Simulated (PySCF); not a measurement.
## Property calculation, with input and output: C2H9BGe (part 1 of 2)

The run: property calculation of C2H9BGe, SMILES C[B](C)[GeH3]. Method and program: HF/ADZP, RHF, IEF-PCM solvent toluene (PySCF 2.14.0).

The geometry comes from this level: PBE0-D4/def2-TZVP.

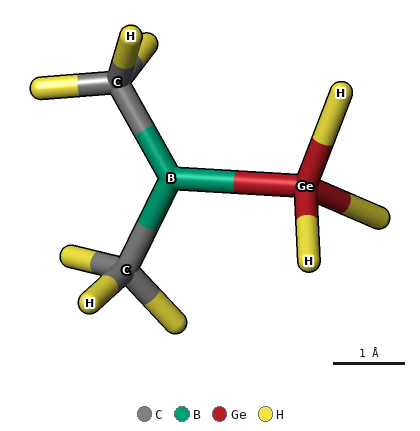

The structure (stick view, seen at a tilt). Sticks mark near contacts.

Key numbers

- outcome: converged
- total energy: −2180.975699 hartree
- solvation energy: −0.001184 hartree
- basis functions: 212
- HOMO: −10.24 eV
- LUMO: 0.90 eV
- dipole moment: 1.76 D
- hardware: 1 thread of Intel Xeon @ 2.50GHz (Skylake/Cascade Lake), 189 GiB of memory available, shared host
- wall time: 9.6 min
- peak memory: 0.86 GiB

The input (calc.py)
```python
import numpy
from pyscf import gto, scf, lo, solvent

system = gto.Mole()
system.atom = '''
C   -0.180900   1.601600  -0.483700
B    0.114100   0.171700   0.059900
C    1.273500  -0.087300   1.069500
Ge  -1.045500  -1.439200  -0.561700
H   -0.538700   1.635100  -1.515300
H   -1.023200   1.970100   0.125200
H    0.636500   2.315700  -0.348800
H    1.561600   0.795000   1.648700
H    2.143200  -0.334300   0.438300
H    1.138900  -0.940500   1.737400
H   -1.773900  -2.093200   0.632700
H   -2.120200  -1.081800  -1.608800
H   -0.164900  -2.547800  -1.178500
'''
system.verbose = 4
system.spin = 0
system.max_memory = 1860
system.basis = 'adzp'
system.charge = 0
system.build()

myscf = system.RHF()
myscf = myscf.PCM()
myscf.with_solvent.method = 'IEF-PCM'
myscf.with_solvent.eps = 2.3741  # toluene
myscf.kernel()

e_tot = myscf.e_tot
print('Final energy', e_tot)
myscf.analyze()
quad = myscf.quad_moment()
occ = myscf.mo_coeff[:, myscf.mo_occ > 0]
iaos = lo.vec_lowdin(lo.iao.iao(system, occ), myscf.get_ovlp())
c = iaos.T @ myscf.get_ovlp() @ occ
pop_iao, q_iao = scf.hf.mulliken_pop(lo.iao.reference_mol(system), (c * myscf.mo_occ[myscf.mo_occ > 0]) @ c.T, numpy.eye(c.shape[0]), verbose=0)
print('IAO charges', numpy.round(q_iao, 4))
```

Launched with:
```bash
OMP_NUM_THREADS=1 python calc.py
```

Log
```
PySCF version 2.14.0

[INPUT] num. atoms = 13
[INPUT] num. electrons = 58
[INPUT] charge = 0
[INPUT] spin (= nelec alpha-beta = 2S) = 0
[INPUT] symmetry False subgroup None
[INPUT] Mole.unit = angstrom
[INPUT] Symbol           X                Y                Z      unit          X                Y                Z       unit  Magmom
[INPUT]  1 C     -0.180900000000   1.601600000000  -0.483700000000 AA   -0.341851455934   3.026585361103  -0.914060526452 Bohr   0.0
[INPUT]  2 B      0.114100000000   0.171700000000   0.059900000000 AA    0.215617750813   0.324465975588   0.113194594861 Bohr   0.0
[INPUT]  3 C      1.273500000000  -0.087300000000   1.069500000000 AA    2.406566219634  -0.164973090675   2.021062090222 Bohr   0.0
[INPUT]  4 Ge    -1.045500000000  -1.439200000000  -0.561700000000 AA   -1.975708663233  -2.719693838474  -1.061459164168 Bohr   0.0
[INPUT]  5 H     -0.538700000000   1.635100000000  -1.515300000000 AA   -1.017995463303   3.089891186276  -2.863501996553 Bohr   0.0
[INPUT]  6 H     -1.023200000000   1.970100000000   0.125200000000 AA   -1.933567770655   3.722949438006   0.236593710796 Bohr   0.0
[INPUT]  7 H      0.636500000000   2.315700000000  -0.348800000000 AA    1.202810678286   4.376038786655  -0.659136472248 Bohr   0.0
[INPUT]  8 H      1.561600000000   0.795000000000   1.648700000000 AA    2.950996316121   1.502332269029   3.115591461570 Bohr   0.0
[INPUT]  9 H      2.143200000000  -0.334300000000   0.438300000000 AA    4.050061030168  -0.631735443442   0.828266960397 Bohr   0.0
[INPUT] 10 H      1.138900000000  -0.940500000000   1.737400000000 AA    2.152209083267  -1.777287420153   3.283210168819 Bohr   0.0
[INPUT] 11 H     -1.773900000000  -2.093200000000   0.632700000000 AA   -3.352185172366  -3.955574723940   1.195629719012 Bohr   0.0
[INPUT] 12 H     -2.120200000000  -1.081800000000  -1.608800000000 AA   -4.006597329303  -2.044305721554  -3.040191389200 Bohr   0.0
[INPUT] 13 H     -0.164900000000  -2.547800000000  -1.178500000000 AA   -0.311615837941  -4.814644220167  -2.227042237800 Bohr   0.0

nuclear repulsion = 237.948439867611
number of shells = 96
number of NR pGTOs = 312
number of NR cGTOs = 212
basis = adzp
ecp = {}

******** <class 'pyscf.solvent._attach_solvent.PCMRHF'> ********
method = PCMRHF
initial guess = minao
damping factor = 0
level_shift factor = 0
DIIS = <class 'pyscf.scf.diis.CDIIS'>
diis_start_cycle = 1
diis_space = 8
diis_damp = 0
SCF conv_tol = 1e-09
SCF conv_tol_grad = None
SCF max_cycles = 50
direct_scf = True
direct_scf_tol = 1e-13
******** <class 'pyscf.solvent.pcm.PCM'> (In testing) ********

WARN: PCM is an experimental feature. It is still in testing.
Features and APIs may be changed in the future.

lebedev_order = 29 (302 grids per sphere)
eps = 2.3741
frozen = False
Set gradient conv threshold to 3.16228e-05
Initial guess from minao.
PCM E_diel = -0.000236005538137015
Solvent Energy = -0.000236005538137015
init E= -2178.41625639367
  HOMO = -0.24273347360713  LUMO = 0.0123992684456449  gap/eV = 6.94252
PCM E_diel = -0.00140724817786134
Solvent Energy = -0.00140724817786134
cycle= 1 E= -2180.91400509945  delta_E= -2.5  |g|= 0.921  |ddm|= 4.29
  HOMO = -0.384770281656997  LUMO = 0.0319717110177208  gap/eV = 11.34013
PCM E_diel = -0.00118139826768462
Solvent Energy = -0.00118139826768462
cycle= 2 E= -2180.96544438334  delta_E= -0.0514  |g|= 0.367  |ddm|= 1.11
  HOMO = -0.370845972792439  LUMO = 0.032726949312136  gap/eV = 10.98178
PCM E_diel = -0.00121394253192189
Solvent Energy = -0.00121394253192189
cycle= 3 E= -2180.97418672814  delta_E= -0.00874  |g|= 0.104  |ddm|= 0.394
  HOMO = -0.374221417829999  LUMO = 0.0329463559238488  gap/eV = 11.07960
PCM E_diel = -0.00120137472784783
Solvent Energy = -0.00120137472784783
cycle= 4 E= -2180.97555376701  delta_E= -0.00137  |g|= 0.0159  |ddm|= 0.18
  HOMO = -0.376282714215836  LUMO = 0.0330334014775224  gap/eV = 11.13806
PCM E_diel = -0.00118716080383702
Solvent Energy = -0.00118716080383702
cycle= 5 E= -2180.97569561004  delta_E= -0.000142  |g|= 0.00211  |ddm|= 0.0747
  HOMO = -0.376031863156012  LUMO = 0.0330459068262751  gap/eV = 11.13157
PCM E_diel = -0.00118734156750921
Solvent Energy = -0.00118734156750921
cycle= 6 E= -2180.97569907501  delta_E= -3.46e-06  |g|= 0.00069  |ddm|= 0.0109
  HOMO = -0.376238825209528  LUMO = 0.0330451612667274  gap/eV = 11.13718
PCM E_diel = -0.00118474024612639
Solvent Energy = -0.00118474024612639
cycle= 7 E= -2180.97569939573  delta_E= -3.21e-07  |g|= 0.00017  |ddm|= 0.00335
  HOMO = -0.376230679367923  LUMO = 0.033046709996349  gap/eV = 11.13701
PCM E_diel = -0.00118430676564381
Solvent Energy = -0.00118430676564381
cycle= 8 E= -2180.97569942018  delta_E= -2.44e-08  |g|= 3.21e-05  |ddm|= 0.00132
  HOMO = -0.376228913892899  LUMO = 0.0330468658002734  gap/eV = 11.13696
PCM E_diel = -0.00118417241338475
Solvent Energy = -0.00118417241338475
cycle= 9 E= -2180.97569942093  delta_E= -7.48e-10  |g|= 9.27e-06  |ddm|= 0.000196
  HOMO = -0.376229397446836  LUMO = 0.03304696845589  gap/eV = 11.13698
PCM E_diel = -0.00118414053148372
Solvent Energy = -0.00118414053148372
Extra cycle  E= -2180.97569942099  delta_E= -6.87e-11  |g|= 4.38e-06  |ddm|= 2.74e-05
converged SCF energy = -2180.97569942099
Final energy -2180.9756994209943
**** SCF Summaries ****
Total Energy =                       -2180.975699420994260
Nuclear Repulsion Energy =             237.948439867611256
One-electron Energy =                -3510.393707530846314
Two-electron Energy =                 1091.470752382772389
Two-electron Coulomb Energy =         1186.484911406425226
DFT Exchange-Correlation Energy =      -95.014159023652837
HOMO-LUMO gap [eV] =                    11.136977181441830
**** MO energy ****
MO #1   energy= -405.197408041498  occ= 2
MO #2   energy= -52.1093217643011  occ= 2
MO #3   energy= -46.200663863726   occ= 2
MO #4   energy= -46.2006015291565  occ= 2
MO #5   energy= -46.2003053903072  occ= 2
MO #6   energy= -11.2035013116075  occ= 2
MO #7   energy= -11.2032496063682  occ= 2
MO #8   energy= -7.603818891039    occ= 2
MO #9   energy= -7.1572705734751   occ= 2
MO #10  energy= -5.13243283967549  occ= 2
MO #11  energy= -5.13229398913139  occ= 2
MO #12  energy= -5.1310971437022   occ= 2
MO #13  energy= -1.60308234591476  occ= 2
MO #14  energy= -1.60307563252707  occ= 2
MO #15  energy= -1.60006467195861  occ= 2
MO #16  energy= -1.59884738800753  occ= 2
MO #17  energy= -1.59858399638598  occ= 2
MO #18  energy= -0.972000306344058 occ= 2
MO #19  energy= -0.927281717037068 occ= 2
MO #20  energy= -0.723990603419723 occ= 2
MO #21  energy= -0.603448075244658 occ= 2
MO #22  energy= -0.570807181254745 occ= 2
MO #23  energy= -0.55756335256772  occ= 2
MO #24  energy= -0.544850901661021 occ= 2
MO #25  energy= -0.52800165322701  occ= 2
MO #26  energy= -0.467452751615858 occ= 2
MO #27  energy= -0.45320951122165  occ= 2
MO #28  energy= -0.444986009718437 occ= 2
MO #29  energy= -0.376229397446836 occ= 2
MO #30  energy= 0.03304696845589   occ= 0
MO #31  energy= 0.0450318479515866 occ= 0
MO #32  energy= 0.0459139313967484 occ= 0
MO #33  energy= 0.0483994879132566 occ= 0
MO #34  energy= 0.0632184190995255 occ= 0
MO #35  energy= 0.0669899569121699 occ= 0
MO #36  energy= 0.0680862364213204 occ= 0
MO #37  energy= 0.0772095160214107 occ= 0
MO #38  energy= 0.0804130992384073 occ= 0
MO #39  energy= 0.084857487434646  occ= 0
MO #40  energy= 0.0973203559453041 occ= 0
MO #41  energy= 0.0981633846403204 occ= 0
MO #42  energy= 0.10178542346793   occ= 0
MO #43  energy= 0.112370030009424  occ= 0
MO #44  energy= 0.120023093490763  occ= 0
MO #45  energy= 0.1232416878639    occ= 0
MO #46  energy= 0.127500240813775  occ= 0
MO #47  energy= 0.152517179007163  occ= 0
MO #48  energy= 0.159307529911358  occ= 0
MO #49  energy= 0.16353872479986   occ= 0
MO #50  energy= 0.168727480696122  occ= 0
MO #51  energy= 0.172148679135332  occ= 0
MO #52  energy= 0.180248819056008  occ= 0
MO #53  energy= 0.193567365458878  occ= 0
MO #54  energy= 0.200170889019546  occ= 0
MO #55  energy= 0.209435207324966  occ= 0
MO #56  energy= 0.231257613305838  occ= 0
MO #57  energy= 0.238069985330872  occ= 0
MO #58  energy= 0.251471071016674  occ= 0
MO #59  energy= 0.261277340834114  occ= 0
MO #60  energy= 0.281503158130923  occ= 0
MO #61  energy= 0.287678332496229  occ= 0
MO #62  energy= 0.305603712157344  occ= 0
MO #63  energy= 0.330579034972278  occ= 0
MO #64  energy= 0.340565973706308  occ= 0
MO #65  energy= 0.35717359039935   occ= 0
MO #66  energy= 0.376545112164396  occ= 0
MO #67  energy= 0.380797794264147  occ= 0
MO #68  energy= 0.392435884430324  occ= 0
MO #69  energy= 0.399795111042947  occ= 0
MO #70  energy= 0.405124758885825  occ= 0
MO #71  energy= 0.407463245530929  occ= 0
MO #72  energy= 0.415535668024512  occ= 0
MO #73  energy= 0.428233162420615  occ= 0
MO #74  energy= 0.44408737211696   occ= 0
MO #75  energy= 0.456417020417271  occ= 0
MO #76  energy= 0.461805741321815  occ= 0
MO #77  energy= 0.470459974545774  occ= 0
MO #78  energy= 0.475508610345715  occ= 0
MO #79  energy= 0.47947228726734   occ= 0
MO #80  energy= 0.489293729253286  occ= 0
MO #81  energy= 0.503364835694348  occ= 0
MO #82  energy= 0.518376636044255  occ= 0
MO #83  energy= 0.553685352744442  occ= 0
MO #84  energy= 0.566117425523658  occ= 0
MO #85  energy= 0.578650670055866  occ= 0
MO #86  energy= 0.586400629784228  occ= 0
MO #87  energy= 0.592698310310111  occ= 0
MO #88  energy= 0.600900993015123  occ= 0
MO #89  energy= 0.608527512172549  occ= 0
MO #90  energy= 0.611759568258847  occ= 0
MO #91  energy= 0.625724318280841  occ= 0
MO #92  energy= 0.635578745253503  occ= 0
MO #93  energy= 0.643575714885033  occ= 0
MO #94  energy= 0.654630521818249  occ= 0
MO #95  energy= 0.665449196242635  occ= 0
MO #96  energy= 0.674238514420186  occ= 0
MO #97  energy= 0.684965167004369  occ= 0
MO #98  energy= 0.696800030928048  occ= 0
MO #99  energy= 0.71252771625159   occ= 0
MO #100 energy= 0.723359565267365  occ= 0
MO #101 energy= 0.739969278855757  occ= 0
MO #102 energy= 0.751214907113153  occ= 0
MO #103 energy= 0.757240756915097  occ= 0
MO #104 energy= 0.788455432544844  occ= 0
MO #105 energy= 0.805226860560157  occ= 0
MO #106 energy= 0.80702255423624   occ= 0
MO #107 energy= 0.828050845841239  occ= 0
MO #108 energy= 0.834560810742157  occ= 0
MO #109 energy= 0.845798864831693  occ= 0
MO #110 energy= 0.860661798157912  occ= 0
MO #111 energy= 0.877279950256759  occ= 0
MO #112 energy= 0.886628478648734  occ= 0
MO #113 energy= 0.896794066431698  occ= 0
MO #114 energy= 0.909817276687211  occ= 0
MO #115 energy= 0.928861888573129  occ= 0
MO #116 energy= 0.96030733111631   occ= 0
MO #117 energy= 0.974639467112715  occ= 0
MO #118 energy= 0.990815653843377  occ= 0
MO #119 energy= 1.00173578524777   occ= 0
MO #120 energy= 1.03164010061181   occ= 0
MO #121 energy= 1.03690267359262   occ= 0
MO #122 energy= 1.06069080163593   occ= 0
MO #123 energy= 1.06925354294178   occ= 0
MO #124 energy= 1.09748600286351   occ= 0
MO #125 energy= 1.10970841097031   occ= 0
MO #126 energy= 1.13109056069375   occ= 0
MO #127 energy= 1.15512470178366   occ= 0
MO #128 energy= 1.21007398532169   occ= 0
MO #129 energy= 1.24400447465268   occ= 0
MO #130 energy= 1.28114088517805   occ= 0
MO #131 energy= 1.32860024432114   occ= 0
MO #132 energy= 1.38090582943854   occ= 0
MO #133 energy= 1.42468171223861   occ= 0
MO #134 energy= 1.44210141448209   occ= 0
MO #135 energy= 1.49957282917019   occ= 0
MO #136 energy= 1.52055358861767   occ= 0
MO #137 energy= 1.53745441763763   occ= 0
MO #138 energy= 1.61445327326104   occ= 0
MO #139 energy= 1.64535640209011   occ= 0
MO #140 energy= 1.69620114266415   occ= 0
MO #141 energy= 1.73184188071409   occ= 0
MO #142 energy= 1.77341711388266   occ= 0
MO #143 energy= 1.82817012418016   occ= 0
MO #144 energy= 1.88756399082095   occ= 0
```
